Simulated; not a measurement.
# Run report: C$_{3}$H$_{8}$SSi, molecular dynamics (part 1 of 3)

- system: C$_{3}$H$_{8}$SSi
- method: RHF/cc-pVDZ

It belongs to a series of runs on one base structure; here: dynamics from the highest image of the converged band. Figures and captions count atoms from 1; the log counts them from 0 in places.

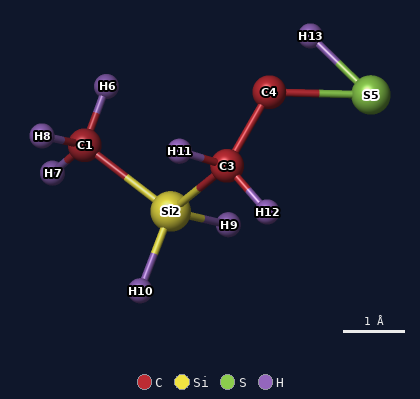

Fig. 1: The input geometry (ball-and-stick view, seen at a tilt; atoms are numbered from 1 in the order of the input). Bond lengths as drawn: C–C 1.47 Å, C–H 1.09 to 1.10 Å, C–S 1.72 Å, C–Si 1.89 to 1.93 Å, H–S 1.47 Å and H–Si 1.49 Å.

The input
```yaml
crystal:
  periodic: [false, false, false]
  atoms:
    - { symbol: C, position_ang: [-1.897223, -0.470783, 0.016703] }
    - { symbol: Si, position_ang: [-0.116806, -0.979049, -0.338853] }
    - { symbol: C, position_ang: [1.13758, 0.071459, 0.682922] }
    - { symbol: C, position_ang: [1.12248, 1.464121, 0.217362] }
    - { symbol: S, position_ang: [2.355245, 2.02948, -0.839452] }
    - { symbol: H, position_ang: [-2.070067, 0.570261, -0.265002] }
    - { symbol: H, position_ang: [-2.590671, -1.099644, -0.547814] }
    - { symbol: H, position_ang: [-2.129217, -0.579566, 1.079298] }
    - { symbol: H, position_ang: [0.194916, -0.843048, -1.785609] }
    - { symbol: H, position_ang: [0.114337, -2.391398, 0.071358] }
    - { symbol: H, position_ang: [0.760887, 0.014013, 1.709368] }
    - { symbol: H, position_ang: [2.125092, -0.402043, 0.612437] }
    - { symbol: H, position_ang: [1.013948, 2.581496, -0.597718] }
basis:
  gaussian: { orbitals: cc-pVDZ }
hamiltonian:
  xc: hf
md:
  timestep: 0.5
  n_steps: 200
  ensemble: nve
  temperature: 100.0
  initial_velocities: maxwell_boltzmann
  seed: 11506
```

Launched with:
```bash
dft run input.yaml --threads 2 --pin off --max-ram 3072MiB --backend cpu --events-out ev --progress --plain --runs-dir out
```

Log
```
Engine: dft, x86_64-unknown-linux-gnu
Functional definition: HF
  exchange = exact_x
  correlation = 0
1297 factors; integrals over basis functions are off by at most 3.7e-4 eV
mean field evaluation 1: about -21890.9414 eV, gradient 2.8e1 eV
mean field evaluation 2: about -21891.0693 eV, gradient 2.8e1 eV
mean field evaluation 4: about -21893.6752 eV, gradient 3.6e0 eV
mean field evaluation 8: about -21893.7441 eV, gradient 1.9e-1 eV
mean field -21893.74456243 eV, -804.5802725564 hartree, gradient 2.8e-5 eV, S^2 0.000000; 0 other end points of the search recorded, 0 dependent functions left out
the calculation of the forces begins
reference -21893.74456243 eV, -804.5802725564 hartree; 28, 28 occupied and 90, 90 virtual orbitals, 1297 factors
md step     0: t =     0.00 fs  T =   100.0 K  F+E_penalty+E_count = -21893.74456243 eV  E_kin = 0.142186 eV  conserved = -21893.60237644 eV  (42 SCF iters)
these checks for a lower state are left out or cut short: starts, cluster_reference, orbital_swaps, neighbouring_geometries, increment
1297 factors; integrals over basis functions are off by at most 3.7e-4 eV
mean field evaluation 16: about -21893.7410 eV, gradient 1.9e-3 eV
mean field -21893.74102994 eV, -804.5801427396 hartree, gradient 2.6e-5 eV, S^2 0.000000; 0 other end points of the search recorded, 0 dependent functions left out
the calculation of the forces begins
reference -21893.74102994 eV, -804.5801427396 hartree; 28, 28 occupied and 90, 90 virtual orbitals, 1297 factors
md step     1: t =     0.50 fs  T =    97.5 K  F+E_penalty+E_count = -21893.74102994 eV  E_kin = 0.138693 eV  conserved = -21893.60233685 eV  (35 SCF iters)
[... from here on the SCF iterations and repeated set-up lines of each step are left out, up to the last step ...]
md step     2: t =     1.00 fs  T =    91.0 K  F+E_penalty+E_count = -21893.73161286 eV  E_kin = 0.129406 eV  conserved = -21893.60220705 eV  (34 SCF iters)
md step     3: t =     1.50 fs  T =    81.8 K  F+E_penalty+E_count = -21893.71838651 eV  E_kin = 0.116362 eV  conserved = -21893.60202420 eV  (34 SCF iters)
md step     4: t =     2.00 fs  T =    72.0 K  F+E_penalty+E_count = -21893.70424118 eV  E_kin = 0.102396 eV  conserved = -21893.60184534 eV  (35 SCF iters)
md step     5: t =     2.50 fs  T =    63.5 K  F+E_penalty+E_count = -21893.69198960 eV  E_kin = 0.090263 eV  conserved = -21893.60172683 eV  (35 SCF iters)
md step     6: t =     3.00 fs  T =    57.5 K  F+E_penalty+E_count = -21893.68349912 eV  E_kin = 0.081799 eV  conserved = -21893.60170012 eV  (36 SCF iters)
md step     7: t =     3.50 fs  T =    54.5 K  F+E_penalty+E_count = -21893.67920459 eV  E_kin = 0.077444 eV  conserved = -21893.60176011 eV  (36 SCF iters)
md step     8: t =     4.00 fs  T =    53.7 K  F+E_penalty+E_count = -21893.67818393 eV  E_kin = 0.076314 eV  conserved = -21893.60187036 eV  (37 SCF iters)
md step     9: t =     4.50 fs  T =    54.0 K  F+E_penalty+E_count = -21893.67871714 eV  E_kin = 0.076735 eV  conserved = -21893.60198168 eV  (36 SCF iters)
md step    10: t =     5.00 fs  T =    54.2 K  F+E_penalty+E_count = -21893.67904783 eV  E_kin = 0.076995 eV  conserved = -21893.60205289 eV  (37 SCF iters)
md step    11: t =     5.50 fs  T =    53.4 K  F+E_penalty+E_count = -21893.67803012 eV  E_kin = 0.075966 eV  conserved = -21893.60206402 eV  (36 SCF iters)
md step    12: t =     6.00 fs  T =    51.6 K  F+E_penalty+E_count = -21893.67545417 eV  E_kin = 0.073436 eV  conserved = -21893.60201788 eV  (39 SCF iters)
md step    13: t =     6.50 fs  T =    49.3 K  F+E_penalty+E_count = -21893.67201050 eV  E_kin = 0.070075 eV  conserved = -21893.60193518 eV  (39 SCF iters)
md step    14: t =     7.00 fs  T =    47.2 K  F+E_penalty+E_count = -21893.66897529 eV  E_kin = 0.067132 eV  conserved = -21893.60184374 eV  (37 SCF iters)
md step    15: t =     7.50 fs  T =    46.4 K  F+E_penalty+E_count = -21893.66777090 eV  E_kin = 0.066001 eV  conserved = -21893.60176959 eV  (38 SCF iters)
md step    16: t =     8.00 fs  T =    47.7 K  F+E_penalty+E_count = -21893.66955593 eV  E_kin = 0.067828 eV  conserved = -21893.60172832 eV  (37 SCF iters)
md step    17: t =     8.50 fs  T =    51.5 K  F+E_penalty+E_count = -21893.67497935 eV  E_kin = 0.073259 eV  conserved = -21893.60171986 eV  (37 SCF iters)
md step    18: t =     9.00 fs  T =    58.0 K  F+E_penalty+E_count = -21893.68418557 eV  E_kin = 0.082459 eV  conserved = -21893.60172634 eV  (38 SCF iters)
md step    19: t =     9.50 fs  T =    67.1 K  F+E_penalty+E_count = -21893.69710272 eV  E_kin = 0.095389 eV  conserved = -21893.60171386 eV  (37 SCF iters)
md step    20: t =    10.00 fs  T =    79.0 K  F+E_penalty+E_count = -21893.71398322 eV  E_kin = 0.112345 eV  conserved = -21893.60163865 eV  (38 SCF iters)
md step    21: t =    10.50 fs  T =    94.7 K  F+E_penalty+E_count = -21893.73609962 eV  E_kin = 0.134644 eV  conserved = -21893.60145568 eV  (45 SCF iters)
md step    22: t =    11.00 fs  T =   116.3 K  F+E_penalty+E_count = -21893.76645029 eV  E_kin = 0.165318 eV  conserved = -21893.60113242 eV  (43 SCF iters)
md step    23: t =    11.50 fs  T =   147.4 K  F+E_penalty+E_count = -21893.81028832 eV  E_kin = 0.209628 eV  conserved = -21893.60065999 eV  (45 SCF iters)
md step    24: t =    12.00 fs  T =   193.6 K  F+E_penalty+E_count = -21893.87529688 eV  E_kin = 0.275230 eV  conserved = -21893.60006732 eV  (45 SCF iters)
md step    25: t =    12.50 fs  T =   261.5 K  F+E_penalty+E_count = -21893.97122492 eV  E_kin = 0.371786 eV  conserved = -21893.59943869 eV  (45 SCF iters)
md step    26: t =    13.00 fs  T =   358.6 K  F+E_penalty+E_count = -21894.10875239 eV  E_kin = 0.509817 eV  conserved = -21893.59893490 eV  (43 SCF iters)
md step    27: t =    13.50 fs  T =   491.3 K  F+E_penalty+E_count = -21894.29730759 eV  E_kin = 0.698515 eV  conserved = -21893.59879298 eV  (43 SCF iters)
md step    28: t =    14.00 fs  T =   663.0 K  F+E_penalty+E_count = -21894.54187123 eV  E_kin = 0.942642 eV  conserved = -21893.59922961 eV  (42 SCF iters)
md step    29: t =    14.50 fs  T =   872.0 K  F+E_penalty+E_count = -21894.84006020 eV  E_kin = 1.239855 eV  conserved = -21893.60020492 eV  (41 SCF iters)
md step    30: t =    15.00 fs  T =  1112.1 K  F+E_penalty+E_count = -21895.18250957 eV  E_kin = 1.581268 eV  conserved = -21893.60124189 eV  (39 SCF iters)
md step    31: t =    15.50 fs  T =  1376.1 K  F+E_penalty+E_count = -21895.55847593 eV  E_kin = 1.956625 eV  conserved = -21893.60185098 eV  (39 SCF iters)
md step    32: t =    16.00 fs  T =  1658.4 K  F+E_penalty+E_count = -21895.96070923 eV  E_kin = 2.358036 eV  conserved = -21893.60267340 eV  (40 SCF iters)
md step    33: t =    16.50 fs  T =  1948.6 K  F+E_penalty+E_count = -21896.37622663 eV  E_kin = 2.770674 eV  conserved = -21893.60555270 eV  (38 SCF iters)
md step    34: t =    17.00 fs  T =  2218.3 K  F+E_penalty+E_count = -21896.76498429 eV  E_kin = 3.154133 eV  conserved = -21893.61085127 eV  (37 SCF iters)
md step    35: t =    17.50 fs  T =  2421.3 K  F+E_penalty+E_count = -21897.05861118 eV  E_kin = 3.442811 eV  conserved = -21893.61580051 eV  (37 SCF iters)
md step    36: t =    18.00 fs  T =  2516.4 K  F+E_penalty+E_count = -21897.19547486 eV  E_kin = 3.577971 eV  conserved = -21893.61750350 eV  (37 SCF iters)
md step    37: t =    18.50 fs  T =  2489.9 K  F+E_penalty+E_count = -21897.15607676 eV  E_kin = 3.540258 eV  conserved = -21893.61581913 eV  (37 SCF iters)
md step    38: t =    19.00 fs  T =  2357.7 K  F+E_penalty+E_count = -21896.96473788 eV  E_kin = 3.352285 eV  conserved = -21893.61245242 eV  (36 SCF iters)
md step    39: t =    19.50 fs  T =  2151.2 K  F+E_penalty+E_count = -21896.66770492 eV  E_kin = 3.058715 eV  conserved = -21893.60898945 eV  (37 SCF iters)
md step    40: t =    20.00 fs  T =  1903.1 K  F+E_penalty+E_count = -21896.31215988 eV  E_kin = 2.705976 eV  conserved = -21893.60618349 eV  (37 SCF iters)
md step    41: t =    20.50 fs  T =  1640.0 K  F+E_penalty+E_count = -21895.93606455 eV  E_kin = 2.331905 eV  conserved = -21893.60415927 eV  (37 SCF iters)
md step    42: t =    21.00 fs  T =  1381.1 K  F+E_penalty+E_count = -21895.56656218 eV  E_kin = 1.963795 eV  conserved = -21893.60276754 eV  (37 SCF iters)
md step    43: t =    21.50 fs  T =  1139.6 K  F+E_penalty+E_count = -21895.22217912 eV  E_kin = 1.620369 eV  conserved = -21893.60180998 eV  (38 SCF iters)
md step    44: t =    22.00 fs  T =   924.5 K  F+E_penalty+E_count = -21894.91566915 eV  E_kin = 1.314534 eV  conserved = -21893.60113501 eV  (40 SCF iters)
md step    45: t =    22.50 fs  T =   742.3 K  F+E_penalty+E_count = -21894.65613984 eV  E_kin = 1.055484 eV  conserved = -21893.60065592 eV  (39 SCF iters)
md step    46: t =    23.00 fs  T =   597.7 K  F+E_penalty+E_count = -21894.45022389 eV  E_kin = 0.849894 eV  conserved = -21893.60032959 eV  (39 SCF iters)
md step    47: t =    23.50 fs  T =   494.1 K  F+E_penalty+E_count = -21894.30262181 eV  E_kin = 0.702498 eV  conserved = -21893.60012338 eV  (40 SCF iters)
md step    48: t =    24.00 fs  T =   433.6 K  F+E_penalty+E_count = -21894.21650323 eV  E_kin = 0.616510 eV  conserved = -21893.59999316 eV  (39 SCF iters)
md step    49: t =    24.50 fs  T =   417.9 K  F+E_penalty+E_count = -21894.19409944 eV  E_kin = 0.594216 eV  conserved = -21893.59988388 eV  (39 SCF iters)
md step    50: t =    25.00 fs  T =   448.5 K  F+E_penalty+E_count = -21894.23747604 eV  E_kin = 0.637718 eV  conserved = -21893.59975782 eV  (39 SCF iters)
md step    51: t =    25.50 fs  T =   527.1 K  F+E_penalty+E_count = -21894.34906869 eV  E_kin = 0.749421 eV  conserved = -21893.59964747 eV  (38 SCF iters)
md step    52: t =    26.00 fs  T =   655.1 K  F+E_penalty+E_count = -21894.53119632 eV  E_kin = 0.931456 eV  conserved = -21893.59974046 eV  (39 SCF iters)
md step    53: t =    26.50 fs  T =   831.9 K  F+E_penalty+E_count = -21894.78335141 eV  E_kin = 1.182844 eV  conserved = -21893.60050722 eV  (40 SCF iters)
md step    54: t =    27.00 fs  T =  1049.8 K  F+E_penalty+E_count = -21895.09550569 eV  E_kin = 1.492616 eV  conserved = -21893.60288937 eV  (40 SCF iters)
md step    55: t =    27.50 fs  T =  1284.8 K  F+E_penalty+E_count = -21895.43515894 eV  E_kin = 1.826738 eV  conserved = -21893.60842074 eV  (38 SCF iters)
md step    56: t =    28.00 fs  T =  1483.6 K  F+E_penalty+E_count = -21895.72799156 eV  E_kin = 2.109513 eV  conserved = -21893.61847901 eV  (37 SCF iters)
md step    57: t =    28.50 fs  T =  1559.3 K  F+E_penalty+E_count = -21895.84730072 eV  E_kin = 2.217163 eV  conserved = -21893.63013788 eV  (38 SCF iters)
md step    58: t =    29.00 fs  T =  1440.1 K  F+E_penalty+E_count = -21895.67539618 eV  E_kin = 2.047631 eV  conserved = -21893.62776482 eV  (38 SCF iters)
md step    59: t =    29.50 fs  T =  1218.6 K  F+E_penalty+E_count = -21895.32687542 eV  E_kin = 1.732745 eV  conserved = -21893.59413089 eV  (40 SCF iters)
md step    60: t =    30.00 fs  T =  1217.3 K  F+E_penalty+E_count = -21895.30101034 eV  E_kin = 1.730791 eV  conserved = -21893.57021911 eV  (39 SCF iters)
md step    61: t =    30.50 fs  T =  1609.4 K  F+E_penalty+E_count = -21895.89489973 eV  E_kin = 2.288372 eV  conserved = -21893.60652755 eV  (39 SCF iters)
md step    62: t =    31.00 fs  T =  2103.9 K  F+E_penalty+E_count = -21896.63438461 eV  E_kin = 2.991437 eV  conserved = -21893.64294808 eV  (37 SCF iters)
md step    63: t =    31.50 fs  T =  2346.8 K  F+E_penalty+E_count = -21896.97864842 eV  E_kin = 3.336756 eV  conserved = -21893.64189290 eV  (38 SCF iters)
md step    64: t =    32.00 fs  T =  2277.2 K  F+E_penalty+E_count = -21896.86352471 eV  E_kin = 3.237831 eV  conserved = -21893.62569334 eV  (37 SCF iters)
md step    65: t =    32.50 fs  T =  2012.4 K  F+E_penalty+E_count = -21896.47329311 eV  E_kin = 2.861298 eV  conserved = -21893.61199474 eV  (40 SCF iters)
md step    66: t =    33.00 fs  T =  1676.4 K  F+E_penalty+E_count = -21895.98764863 eV  E_kin = 2.383648 eV  conserved = -21893.60400034 eV  (37 SCF iters)
md step    67: t =    33.50 fs  T =  1347.8 K  F+E_penalty+E_count = -21895.51653939 eV  E_kin = 1.916381 eV  conserved = -21893.60015809 eV  (36 SCF iters)
md step    68: t =    34.00 fs  T =  1065.3 K  F+E_penalty+E_count = -21895.11342388 eV  E_kin = 1.514707 eV  conserved = -21893.59871646 eV  (37 SCF iters)
md step    69: t =    34.50 fs  T =   843.5 K  F+E_penalty+E_count = -21894.79780568 eV  E_kin = 1.199281 eV  conserved = -21893.59852424 eV  (37 SCF iters)
md step    70: t =    35.00 fs  T =   683.8 K  F+E_penalty+E_count = -21894.57121482 eV  E_kin = 0.972312 eV  conserved = -21893.59890303 eV  (39 SCF iters)
md step    71: t =    35.50 fs  T =   582.0 K  F+E_penalty+E_count = -21894.42693642 eV  E_kin = 0.827473 eV  conserved = -21893.59946357 eV  (39 SCF iters)
md step    72: t =    36.00 fs  T =   531.5 K  F+E_penalty+E_count = -21894.35571387 eV  E_kin = 0.755725 eV  conserved = -21893.59998895 eV  (39 SCF iters)
md step    73: t =    36.50 fs  T =   526.5 K  F+E_penalty+E_count = -21894.34895316 eV  E_kin = 0.748578 eV  conserved = -21893.60037513 eV  (39 SCF iters)
md step    74: t =    37.00 fs  T =   562.4 K  F+E_penalty+E_count = -21894.40029377 eV  E_kin = 0.799706 eV  conserved = -21893.60058731 eV  (38 SCF iters)
md step    75: t =    37.50 fs  T =   636.8 K  F+E_penalty+E_count = -21894.50613044 eV  E_kin = 0.905496 eV  conserved = -21893.60063476 eV  (39 SCF iters)
md step    76: t =    38.00 fs  T =   749.0 K  F+E_penalty+E_count = -21894.66547769 eV  E_kin = 1.064922 eV  conserved = -21893.60055588 eV  (39 SCF iters)
md step    77: t =    38.50 fs  T =   899.5 K  F+E_penalty+E_count = -21894.87938123 eV  E_kin = 1.278950 eV  conserved = -21893.60043149 eV  (39 SCF iters)
md step    78: t =    39.00 fs  T =  1089.6 K  F+E_penalty+E_count = -21895.14970788 eV  E_kin = 1.549267 eV  conserved = -21893.60044055 eV  (38 SCF iters)
md step    79: t =    39.50 fs  T =  1319.1 K  F+E_penalty+E_count = -21895.47651589 eV  E_kin = 1.875521 eV  conserved = -21893.60099518 eV  (37 SCF iters)
md step    80: t =    40.00 fs  T =  1581.8 K  F+E_penalty+E_count = -21895.85208520 eV  E_kin = 2.249060 eV  conserved = -21893.60302527 eV  (38 SCF iters)
md step    81: t =    40.50 fs  T =  1856.2 K  F+E_penalty+E_count = -21896.24774611 eV  E_kin = 2.639270 eV  conserved = -21893.60847626 eV  (38 SCF iters)
md step    82: t =    41.00 fs  T =  2086.4 K  F+E_penalty+E_count = -21896.58739175 eV  E_kin = 2.966630 eV  conserved = -21893.62076161 eV  (38 SCF iters)
md step    83: t =    41.50 fs  T =  2154.4 K  F+E_penalty+E_count = -21896.70598534 eV  E_kin = 3.063275 eV  conserved = -21893.64271011 eV  (38 SCF iters)
md step    84: t =    42.00 fs  T =  1880.9 K  F+E_penalty+E_count = -21896.33777330 eV  E_kin = 2.674341 eV  conserved = -21893.66343198 eV  (38 SCF iters)
md step    85: t =    42.50 fs  T =  1194.0 K  F+E_penalty+E_count = -21895.33363562 eV  E_kin = 1.697679 eV  conserved = -21893.63595634 eV  (38 SCF iters)
md step    86: t =    43.00 fs  T =   519.9 K  F+E_penalty+E_count = -21894.28941734 eV  E_kin = 0.739241 eV  conserved = -21893.55017587 eV  (38 SCF iters)
md step    87: t =    43.50 fs  T =   583.5 K  F+E_penalty+E_count = -21894.39370119 eV  E_kin = 0.829600 eV  conserved = -21893.56410123 eV  (38 SCF iters)
md step    88: t =    44.00 fs  T =  1280.4 K  F+E_penalty+E_count = -21895.46858164 eV  E_kin = 1.820512 eV  conserved = -21893.64807005 eV  (39 SCF iters)
md step    89: t =    44.50 fs  T =  1858.9 K  F+E_penalty+E_count = -21896.30487403 eV  E_kin = 2.643059 eV  conserved = -21893.66181469 eV  (37 SCF iters)
md step    90: t =    45.00 fs  T =  2009.9 K  F+E_penalty+E_count = -21896.49508437 eV  E_kin = 2.857759 eV  conserved = -21893.63732550 eV  (37 SCF iters)
```

Timing: the run behind this (13 atoms in its input) took 4.7 min (wall time) on 2 threads of AMD EPYC 9R14 (Zen 4), with a peak memory of 0.28 GiB. The host was shared, so the time is rough. The program was a development build.
